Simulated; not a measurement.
**C3H2Sn: density, localisation and related maps**

```tsv
atom	x (Å)	y (Å)	z (Å)
C	0.8005	-1.5211	1.4862
C	0.0722	0.1955	-0.4135
C	0.6108	-0.5338	0.6788
Sn	-0.7525	-2.0777	-0.1232
H	-0.6371	1.0048	-0.2024
H	0.7111	0.3775	-1.2861
```

Geometry: B3LYP-D3(BJ)/def2-SVP; core potentials replace the inner electrons of Sn.

Theory: isolated molecule in a Gaussian basis; Kohn-Sham density functional theory, functional PBE0.

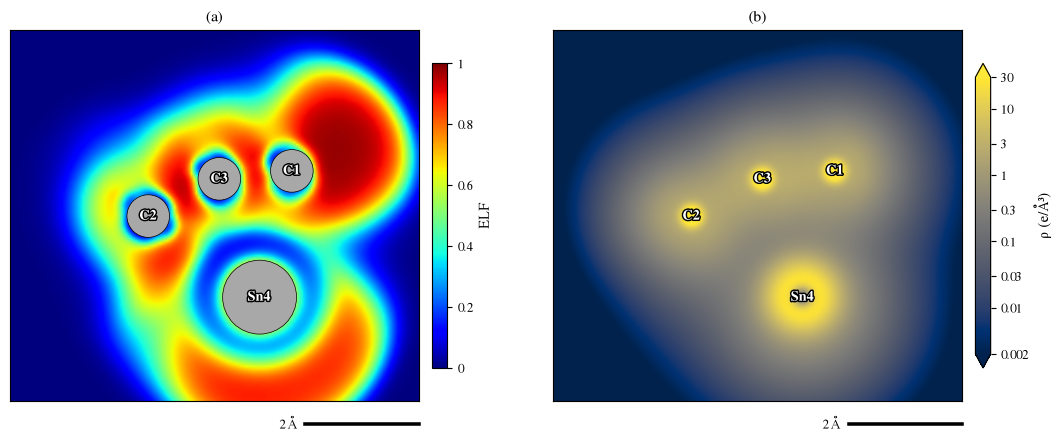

Figure 1. (a) electron localisation function; (b) electron density on the plane of atoms C1, Sn4 and C3. Grey discs cover the atomic cores in the ELF map.

Question: Interpret the plot.

Answer: The plane passes through C and Sn nuclei. C–C (1.29 Å): the density is about 2.5 e/Å³ at the midpoint; the ELF peaks at about 0.90 between the atoms; a short, multiple covalent bond. C–Sn (2.21 Å): ρ is about 0.52 e/Å³ halfway; the ELF peaks at about 0.60 in the valence shell of C, 0.7 Å from its nucleus, and drops to about 0.15 between the two atoms. C–C (1.42 Å): ρ is about 1.9 e/Å³ halfway; the ELF peaks at about 0.90 between the atoms (a covalent bond). C–Sn (2.30 Å): ρ is about 0.51 e/Å³ halfway; the ELF peaks at about 0.65 in the valence shell of C, 0.7 Å from its nucleus, and drops to about 0.15 between the two atoms. C–Sn (2.44 Å): ρ at the midpoint is about 0.42 e/Å³; the ELF peaks at about 0.80 in the valence shell of C, 0.7 Å from its nucleus, and drops to about 0.15 between the two atoms. The ELF also peaks beside C1, away from the bonds: lone-pair regions.

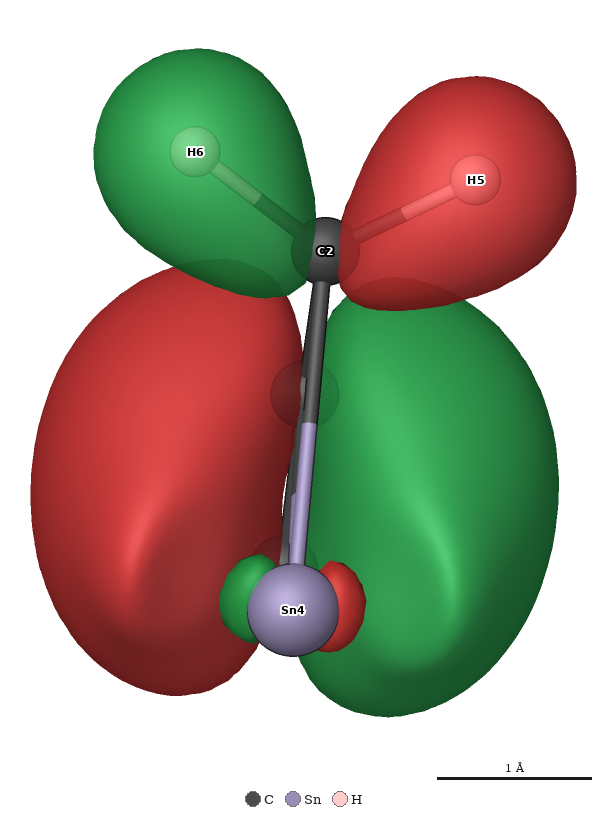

Figure 2. The HOMO−1 at ±0.1 Å⁻³ᐟ² (green and red are the two phases), seen at an oblique angle.

Question: Describe this orbital and give its energy.

Answer: It lies mainly on C3 (about 35 %), C1 (about 35 %), Sn4 (about 15 %) and C2 (about 10 %); π-bonding across C3–C1. Its energy is −7.88 eV.

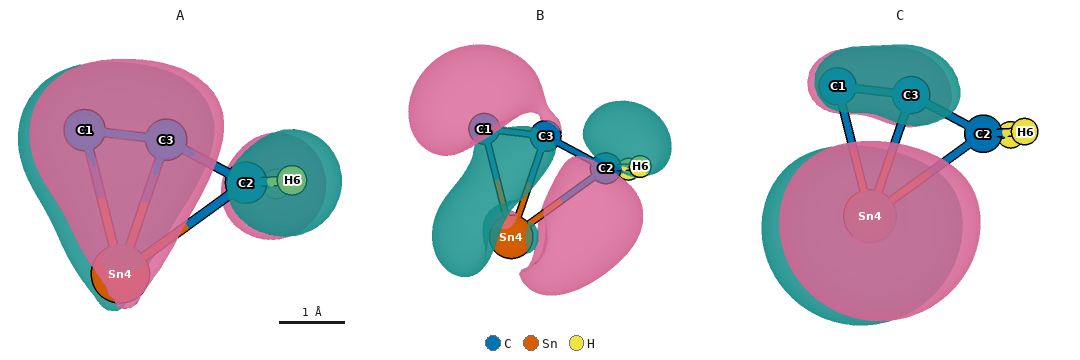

Figure 3. Three frontier orbitals at ±0.08 Å⁻³ᐟ² (teal and pink are the two phases), in no order.

Question: Which picture is the HOMO−1, the HOMO and the LUMO?

Answer: A is the HOMO−1 (−7.88 eV). By Hirshfeld shares it lies mainly on C3 (about 35 %), C1 (about 35 %), Sn4 (about 15 %) and C2 (about 10 %); π-bonding across C3–C1. B is the HOMO (−6.42 eV). It lies mainly on C1 (about 40 %), C2 (about 25 %), Sn4 (about 20 %) and C3 (about 10 %). C is the LUMO (−2.87 eV). Its weight (Hirshfeld) is mainly on Sn4 (about 85 %) and C3 (about 5 %).

Question: What is the HOMO–LUMO gap?

Answer: 3.55 eV between the orbital energies.

Timing: the run behind this (6 atoms in its input) took 9.3 s of wall time on one thread of Arm Neoverse V1. Launch command: `dft run input.yaml --threads 1 --pin off --max-ram 2610MiB --events-out events.jsonl --progress --plain --runs-dir runs`. The host was shared, so the time is rough. The program was a development build.
